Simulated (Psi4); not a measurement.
## Single-point calculation of CH₄AlClS

System: CH₄AlClS.
Method: TPSSh/cc-pVDZ, RKS (Psi4 1.11).

The geometry comes from this level: PBE0-D4/def2-TZVP.

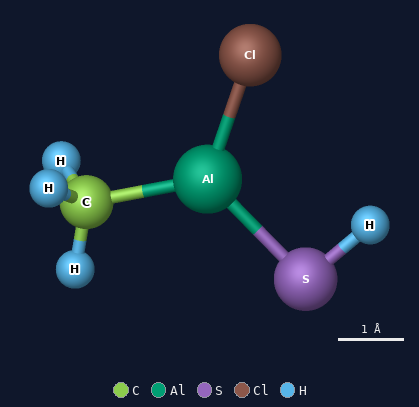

The structure (ball-and-stick view, seen at a tilt). Sticks mark near contacts. Bond lengths as drawn: Al–C 1.93 Å, Al–Cl 2.10 Å, Al–S 2.18 Å, C–H 1.09 Å and H–S 1.34 Å.

**Input (ch4alcls.py)**
```python
import psi4

psi4.set_memory('1600 MB')
psi4.set_num_threads(1)
psi4.core.set_output_file('psi4.out', False)

molecule = psi4.geometry("""
C     -0.334100     1.323200    -0.264000
Al     0.071000    -0.559300    -0.098400
S      0.975200    -1.393500     1.697300
Cl    -0.348800    -1.896500    -1.664600
H     -1.400800     1.472800    -0.453600
H     -0.065100     1.877700     0.637700
H      0.205500     1.760200    -1.109000
H      0.989200    -2.641800     1.198900
symmetry c1
""")

options = {'basis': 'cc-pVDZ', 'scf_type': 'df', 'guess': 'modhuckel'}
psi4.set_options(options)

result, w = psi4.energy("tpssh", molecule=molecule, return_wfn=True)
print('E =', round(result, 9))
for k, v in sorted(psi4.core.scalar_variables().items()):
    print(f'{k:45s} {v:18.10f}')
```

Run as:
```bash
python ch4alcls.py
```

**Log**
```
=> Loading Basis Set <=

    Name: CC-PVDZ
    Role: ORBITAL
    Keyword: BASIS

         ---------------------------------------------------------
                                   SCF
                              RKS Reference
                        1 Threads,   1525 MiB Core
         ---------------------------------------------------------

  ==> Geometry <==

    Molecular point group: c1
    Full point group: C1

    Geometry (in Angstrom), charge = 0, multiplicity = 1:

       Center              X                  Y                   Z               Mass
    ------------   -----------------  -----------------  -----------------  -----------------
         C           -0.485210746014     2.301753740312    -0.177692857019    12.000000000000
         AL          -0.080110746014     0.419253740312    -0.012092857019    26.981538530000
         S            0.824089253986    -0.414946259688     1.783607142981    31.972071174400
         CL          -0.499910746014    -0.917946259688    -1.578292857019    34.968852682000
         H           -1.551910746014     2.451353740312    -0.367292857019     1.007825032230
         H           -0.216210746014     2.856253740312     0.724007142981     1.007825032230
         H            0.054389253986     2.738753740312    -1.022692857019     1.007825032230
         H            0.838089253986    -1.663246259688     1.285207142981     1.007825032230

  Running in c1 symmetry.

  Rotational constants: A =      0.12812  B =      0.07423  C =      0.04741 [cm^-1]
  Rotational constants: A =   3840.79465  B =   2225.23496  C =   1421.28877 [MHz]
  Nuclear repulsion =  240.137658203075887

  Charge       = 0
  Multiplicity = 1
  Electrons    = 56
  Nalpha       = 28
  Nbeta        = 28

  ==> Algorithm <==

  SCF Algorithm Type is DF.
  DIIS enabled.
  MOM disabled.
  Fractional occupation disabled.
  Guess Type is MODHUCKEL.
  Energy threshold   = 1.00e-06
  Density threshold  = 1.00e-06
  Integral threshold = 1.00e-12

  ==> Primary Basis <==

  Basis Set: CC-PVDZ
    Blend: CC-PVDZ
    Number of shells: 42
    Number of basis functions: 88
    Number of Cartesian functions: 92
    Spherical Harmonics?: true
    Max angular momentum: 2

  ==> DFT Potential <==

   => LibXC <=

    Version 7.1.2

   => Composite Functional: TPSSH <=

    TPSSh Hyb-GGA Exchange-Correlation Functional

    Deriv               =              1
    GGA                 =           TRUE
    Meta                =           TRUE

    Exchange Hybrid     =           TRUE
    MP2 Hybrid          =          FALSE

   => Exchange Functionals <=

    0.9000   Tao, Perdew, Staroverov & Scuseria

   => Exact (HF) Exchange <=

    0.1000               HF

   => Correlation Functionals <=

    1.0000   Tao, Perdew, Staroverov & Scuseria

   => LibXC Density Thresholds  <==

    XC_HYB_MGGA_XC_TPSSH:  1.00E-15

   => Molecular Quadrature <=

    Radial Scheme          =       TREUTLER
    Pruning Scheme         =           NONE
    Nuclear Scheme         =       TREUTLER

    Blocking Scheme        =         OCTREE
    BS radius alpha        =              1
    Pruning alpha          =              1
    Radial Points          =             75
    Spherical Points       =            302
    Total Points           =         172538
    Total Blocks           =           1359
    Max Points             =            256
    Max Functions          =             88
    Weights Tolerance      =       1.00E-15

   => Loading Basis Set <=

    Name: (CC-PVDZ AUX)
    Role: JKFIT
    Keyword: DF_BASIS_SCF

  ==> Integral Setup <==

  DFHelper Memory: AOs need 0.032 GiB; user supplied 0.222 GiB.
  SCF_SUBTYPE=INCORE selected. In-core MEM_DF algorithm will be used.
  Using in-core AOs.

  ==> MemDFJK: Density-Fitted J/K Matrices <==

    J tasked:                   Yes
    K tasked:                   Yes
    wK tasked:                   No
    Memory [MiB]:               227
    Algorithm:                 Core
    Schwarz Cutoff:           1E-12
    Mask sparsity (%):       0.5165
    Fitting Condition:        1E-10

   => Auxiliary Basis Set <=

  Basis Set: (CC-PVDZ AUX)
    Blend: CC-PVDZ-JKFIT
    Number of shells: 168
    Number of basis functions: 498
    Number of Cartesian functions: 571
    Spherical Harmonics?: true
    Max angular momentum: 3

  Cached 100.0% of DFT collocation blocks in 0.895 [GiB].

  Minimum eigenvalue in the overlap matrix is 1.7020253283E-02.
  Reciprocal condition number of the overlap matrix is 3.2949903227E-03.
    Using symmetric orthogonalization.

  ==> Pre-Iterations <==

   -------------------------------------------------------
    Irrep   Nso     Nmo     Nalpha   Nbeta   Ndocc  Nsocc
   -------------------------------------------------------
     A         88      88      28      28      28       0
   -------------------------------------------------------
    Total      88      88      28      28      28       0
   -------------------------------------------------------

  ==> Iterations <==

                           Total Energy        Delta E     RMS |[F,P]|

   @DF-RKS iter   1: -1140.71984132818443   -1.14072e+03   1.78611e-02 DIIS/ADIIS
   @DF-RKS iter   2: -1141.11417579646263   -3.94334e-01   9.22679e-03 DIIS/ADIIS
   @DF-RKS iter   3: -1141.33775730919729   -2.23582e-01   6.05265e-03 DIIS/ADIIS
   @DF-RKS iter   4: -1141.50899776542224   -1.71240e-01   1.13207e-03 DIIS/ADIIS
   @DF-RKS iter   5: -1141.51536564598655   -6.36788e-03   1.99166e-04 DIIS/ADIIS
   @DF-RKS iter   6: -1141.51556056689446   -1.94921e-04   5.39256e-05 DIIS
   @DF-RKS iter   7: -1141.51557551968904   -1.49528e-05   1.26263e-05 DIIS
   @DF-RKS iter   8: -1141.51557632239792   -8.02709e-07   4.30135e-06 DIIS
   @DF-RKS iter   9: -1141.51557641360455   -9.12066e-08   9.18214e-07 DIIS
  Energy and wave function converged.

  ==> Post-Iterations <==

   Electrons on quadrature grid:
      Ntotal   =   55.9999915536 ; deviation = -8.446e-06

    Orbital Energies [Eh]
    ---------------------

    Doubly Occupied:

       1A   -101.371694     2A    -88.728827     3A    -55.965565
       4A    -10.115600     5A     -9.364551     6A     -7.865374
       7A     -7.109110     8A     -7.105183     9A     -7.104380
      10A     -5.815810    11A     -5.811449    12A     -5.808313
      13A     -4.119667    14A     -2.666492    15A     -2.663026
      16A     -2.659620    17A     -0.788370    18A     -0.706480
      19A     -0.676298    20A     -0.417100    21A     -0.400894
      22A     -0.391953    23A     -0.384407    24A     -0.325016
      25A     -0.318227    26A     -0.317809    27A     -0.283136
      28A     -0.262160

    Virtual:

      29A     -0.036936    30A     -0.013543    31A      0.013065
      32A      0.062062    33A      0.070247    34A      0.117366
      35A      0.120663    36A      0.138218    37A      0.183141
      38A      0.208496    39A      0.217184    40A      0.241761
      41A      0.243807    42A      0.264549    43A      0.283576
      44A      0.333839    45A      0.375553    46A      0.448432
      47A      0.495631    48A      0.501027    49A      0.530163
      50A      0.534214    51A      0.561363    52A      0.575524
      53A      0.603776    54A      0.607672    55A      0.634507
      56A      0.643181    57A      0.665552    58A      0.685539
      59A      0.691465    60A      0.706931    61A      0.710402
      62A      0.746729    63A      0.759456    64A      0.765982
      65A      0.846157    66A      0.856944    67A      0.938504
      68A      1.040148    69A      1.073927    70A      1.077853
      71A      1.136516    72A      1.164787    73A      1.261665
      74A      1.423510    75A      1.442660    76A      1.468678
      77A      1.574747    78A      1.644081    79A      1.664339
      80A      1.708297    81A      1.739632    82A      1.970435
      83A      2.059926    84A      2.118746    85A      2.129984
      86A      2.445612    87A      2.464114    88A      2.469766

    Final Occupation by Irrep:
              A
    DOCC [    28 ]
    NA   [    28 ]
    NB   [    28 ]

  @DF-RKS Final Energy: -1141.51557641360455

   => Energetics <=

    Nuclear Repulsion Energy =            240.1376582030758868
    One-Electron Energy =               -2055.2172815406179325
    Two-Electron Energy =                 745.4876657000553450
    DFT Exchange-Correlation Energy =     -71.9236187761180759
    Empirical Dispersion Energy =           0.0000000000000000
    VV10 Nonlocal Energy =                  0.0000000000000000
    Total Energy =                      -1141.5155764136047765

Computation Completed

Properties will be evaluated at   0.000000,   0.000000,   0.000000 [a0]

Properties computed using the SCF density matrix

 Multipole Moments:

 ------------------------------------------------------------------------------------
     Multipole            Electronic (a.u.)      Nuclear  (a.u.)        Total (a.u.)
 ------------------------------------------------------------------------------------

 L = 1.  Multiply by 2.5417464519 to convert [e a0] to [Debye]
 Dipole X            :          0.2091940           -0.2672106           -0.0580166
 Dipole Y            :         -6.0184417            6.4245198            0.4060781
 Dipole Z            :         -2.0500217            2.0836120            0.0335904
 Magnitude           :                                                    0.4115746

 ------------------------------------------------------------------------------------

	total time  =         21 seconds =       0.35 minutes
```

**Standard output**
```
E = -1141.515576414
CURRENT ENERGY                                  -1141.5155764136
CURRENT REFERENCE ENERGY                        -1141.5155764136
DD SOLVATION ENERGY                                 0.0000000000
DFT FUNCTIONAL TOTAL ENERGY                     -1141.5155764136
DFT TOTAL ENERGY                                -1141.5155764136
DFT VV10 ENERGY                                     0.0000000000
DFT XC ENERGY                                     -71.9236187761
GRID ELECTRONS ALPHA                               27.9999957768
GRID ELECTRONS BETA                                27.9999957768
GRID ELECTRONS TOTAL                               55.9999915536
NUCLEAR REPULSION ENERGY                          240.1376582031
ONE-ELECTRON ENERGY                             -2055.2172815406
PCM POLARIZATION ENERGY                             0.0000000000
PE ENERGY                                           0.0000000000
SCF ITERATION ENERGY                            -1141.5155764136
SCF ITERATIONS                                      9.0000000000
SCF TOTAL ENERGY                                -1141.5155764136
TWO-ELECTRON ENERGY                               745.4876657001
XC GRID RADIAL POINTS                              75.0000000000
XC GRID SPHERICAL POINTS                          302.0000000000
XC GRID TOTAL POINTS                           172538.0000000000
```

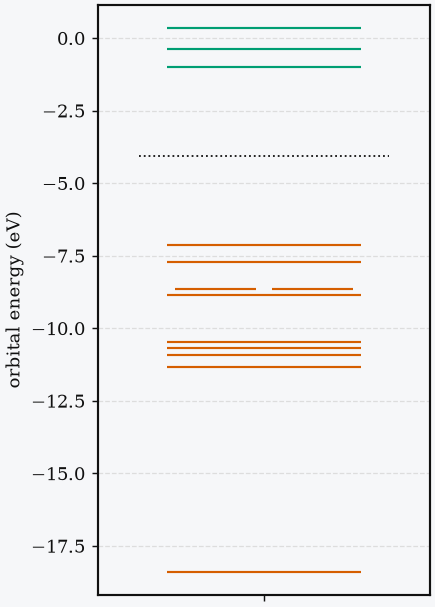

Orbital energies near the frontier; the dotted line parts filled from empty levels, and levels within 0.02 eV of each other stand side by side. Highest filled −7.13 eV, lowest empty −1.01 eV, 6.12 eV apart.

**Results in brief**

```csv
quantity,value
outcome,converged
total energy,−1141.515576 hartree
basis functions,88
HOMO,−7.13 eV
LUMO,−1.01 eV
dipole moment,1.05 D
hardware,"1 thread of Intel Xeon @ 2.50GHz (Skylake/Cascade Lake), 12 GiB of memory available, shared host"
wall time,23 s
peak memory,1.2 GiB
```
